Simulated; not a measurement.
# Calculations on SnH$_{5}$SO$_{2}$Cl

## 1. Relaxation

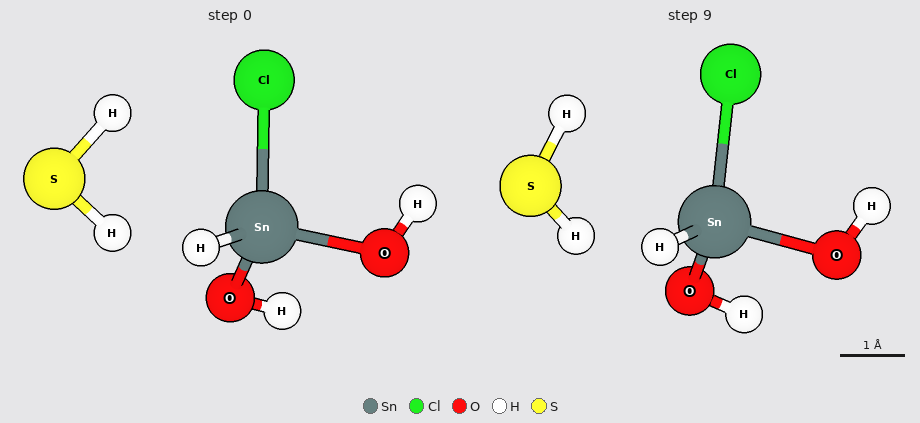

The structure of SnH5SO2Cl before (left) and after (right) a relaxation, at one scale.

The picture is a ball-and-stick view, seen from a free direction.

The run was meant to prepare an end point of a later path (reaction) calculation, from a guessed geometry; whether the relaxed structure still is that end point isn't judged here.

These are results of an electronic-structure code, RKS PBE-D4/def2-SVP, not measurements.

Input file:
```yaml
crystal:
  periodic: [false, false, false]
  atoms:
    - { symbol: Sn, position_ang: [-0.159879, 0.008469, 0.004265] }
    - { symbol: Cl, position_ang: [-0.431657, -0.209045, 2.382651] }
    - { symbol: O, position_ang: [1.79518, -0.085817, -0.435635] }
    - { symbol: H, position_ang: [2.038119, -1.026988, -0.547913] }
    - { symbol: H, position_ang: [-0.938377, 1.371165, -0.671235] }
    - { symbol: O, position_ang: [-0.910309, -1.711713, -0.69196] }
    - { symbol: H, position_ang: [-1.109185, -2.289601, 0.07307] }
    - { symbol: S, position_ang: [1.843433, 2.622557, 1.54212] }
    - { symbol: H, position_ang: [2.340656, 1.556928, 0.839343] }
    - { symbol: H, position_ang: [1.22942, 1.754645, 2.430494] }
basis:
  gaussian: { orbitals: def2-SVP }
hamiltonian:
  xc: pbe
  dispersion: d4
relax:
  f_tol: 0.03
  max_steps: 50
```

Command:
```bash
dft run input.yaml --threads 4 --pin off --max-ram 5120MiB --backend cpu --events-out ev --progress --plain --runs-dir out
```

### What changed between the two?

Over 8 accepted moves (9 points after the start) the energy falls by 1.69 kcal/mol. The largest force component goes from 0.43 to 0.014 eV/Å. The line search rejected the trial step at point 5 of the run, counted from 0. S8 moves most after the best rigid fit: 0.38 Å. Largest moves by element: S 0.38 Å, H 0.18 Å, Cl 0.17 Å, O 0.16 Å, Sn 0.14 Å. Among the contacts that change: Sn1–S8 3.635 → 3.155 Å, S8–H10 1.385 → 1.363 Å, Sn1–O3 2.006 → 2.021 Å, Sn1–Cl2 2.404 → 2.394 Å. Bond angles that change, for instance: O3–Sn1–O6 104.4° → 98.4°, O3–Sn1–H5 113.3° → 117.5°, H5–Sn1–O6 112.2° → 108.3°. The run took 11 s on 4 threads of AMD EPYC 7R13 Processor (Zen 3) (shared host), peak memory 0.19 GiB.

## 2. Relaxation

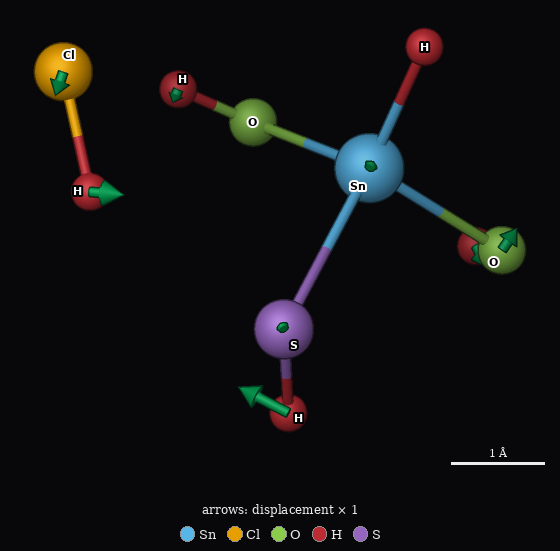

This is a relaxation of SnH$_{5}$SO$_{2}$Cl. The starting structure is drawn; green arrows show the displacements, at their true length. The two geometries are superimposed by the best rigid fit.

The picture is a ball-and-stick view, seen at a tilt.

The run was meant to prepare an end point of a later path (reaction) calculation, from a guessed geometry; whether the relaxed structure still is that end point isn't judged here.

Method: RKS PBE-D4/def2-SVP. Set-up: no spin polarisation; force threshold 0.03 eV/Å; at most 50 steps.

Question: What did the optimiser do to the structure, and how much energy did it gain?

Answer: The energy falls by 9.39 kJ/mol in 12 accepted moves (16 points after the start). The largest force component goes from 0.62 to 0.026 eV/Å. The line search rejected the trial steps at points 2, 5, 9, 11 of the run, counted from 0. An H atom moves most after the best rigid fit: 0.63 Å. By element the largest moves are H 0.63 Å, O 0.30 Å, Cl 0.28 Å, Sn 0.11 Å, S 0.10 Å. Some distances before and after: S–Sn 2.448 → 2.493 Å, H–Sn 1.725 → 1.720 Å, H–S 1.369 → 1.364 Å. Bond angles that change, for instance: O–Sn–S 105.6° → 111.3°, O–Sn–H 112.5° → 107.1°, O–Sn–S 111.9° → 106.7°. Among other motions, groups turn about O–Sn by about 35°, S–Sn by about 25°.

Limits of the set-up: the start holds two separate molecules, 2.4 Å apart at their closest, whose relative position is a soft coordinate.

## 3. Path

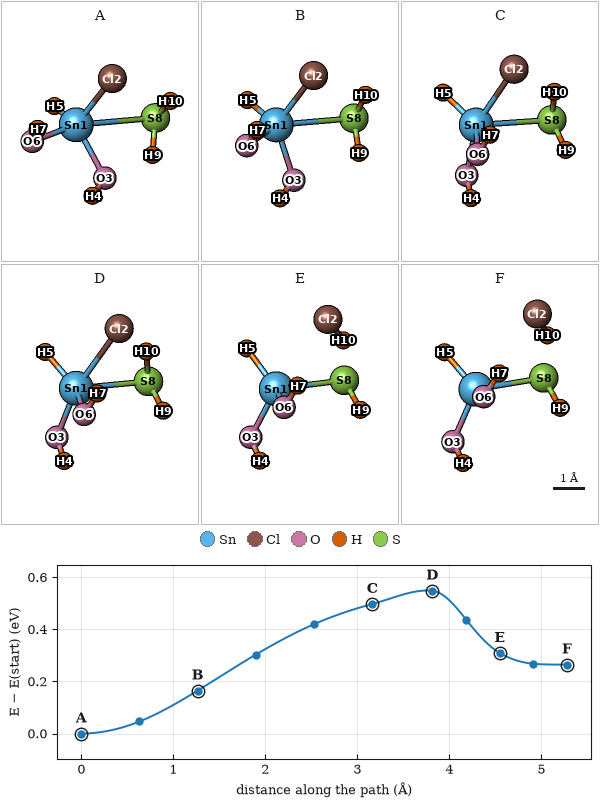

A search for the minimum-energy path of SnH₅SO₂Cl by the nudged elastic band. Images are numbered from 0 (start) to 10 (end). Frames A to F are images 0, 2, 5, 6, 8, 10. The picture is a ball-and-stick view, seen at a tilt.

All numbers below come from an electronic-structure code, RKS PBE-D4/def2-SVP. Settings: 9 movable images; climbing image; force threshold 0.05 eV/Å; iteration limit 60; starting path through a guess of the saddle point.

Question: Read off the barrier and say what moves.

Answer: Forward barrier 0.55 eV, backward barrier 0.28 eV, with image 6 at the top; the reaction energy is +0.26 eV. Breaking: S8–H10 (1.36 → 1.52 at the top → 2.18 Å), Sn1–Cl2 (2.39 → 2.78 at the top → 3.68 Å). Forming: Cl2–H10 (2.86 → 1.76 at the top → 1.34 Å). The band converged in 22 iterations, with a climbing image at the top. At the top, the vibrational analysis gives one imaginary mode (164i cm⁻¹), as a transition state must have.
